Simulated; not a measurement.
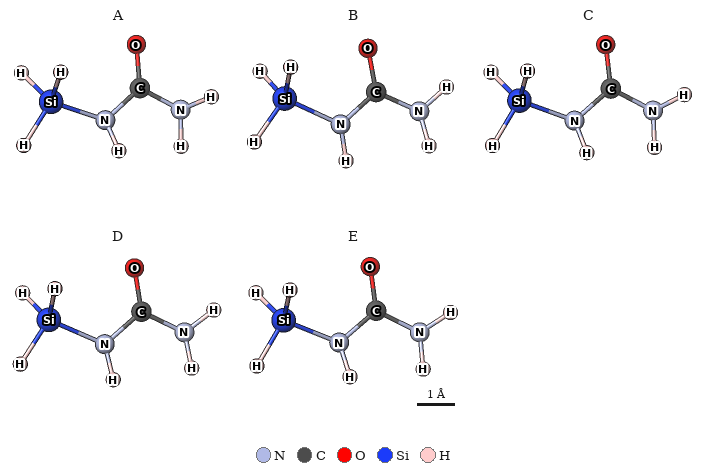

5 geometries from one relaxation of CH6N2OSi, in shuffled order. Style: ball-and-stick. Shown at a tilt.

The run was meant to prepare an end point of a later path (inversion) calculation, from a guessed geometry; whether the relaxed structure still is that end point isn't judged here.

Theory: RKS PBE0/def2-SVP. Set-up: no spin polarisation; force threshold 0.015 eV/Å; at most 40 steps.

Order the frames from highest to lowest energy.

Answer. A, C, E, D, B. They are steps 0, 1, 2, 4, 9, at +20.5 kcal/mol, +7.46 kcal/mol, +3.13 kcal/mol, +0.74 kcal/mol relative to the last. The atom that moves furthest after the best rigid fit is an H atom (0.71 Å). By element the largest moves are H 0.71 Å, O 0.30 Å, C 0.22 Å, N 0.20 Å, Si 0.10 Å. Among the contacts that change: H–N 1.079 → 1.011 Å, C–N 1.302 → 1.367 Å, N–Si 1.703 → 1.767 Å, H–Si 1.537 → 1.489 Å. Among the angles between lasting bonds that change: Si–N–H 113.9° → 123.3°, H–N–H 109.0° → 117.2°, O–C–N 127.1° → 119.9°. Among other motions, groups turn about C–N by about 35°. After 8 accepted moves (9 points after the start) the energy has fallen by 20.5 kcal/mol. The largest force component goes from 4.8 to 0.012 eV/Å. The line search rejected the trial step at point 7 of the run, counted from 0.

The PBE0/def2-SVP relaxation behind this (11 atoms in its input) took 24 s of wall time on 2 threads of Arm Neoverse V2, with a peak memory of 0.22 GiB. Launch command: `dft run input.yaml --threads 2 --pin off --max-ram 3072MiB --backend cpu --events-out ev --progress --plain --runs-dir out`. The host was shared, and the program was a development build.
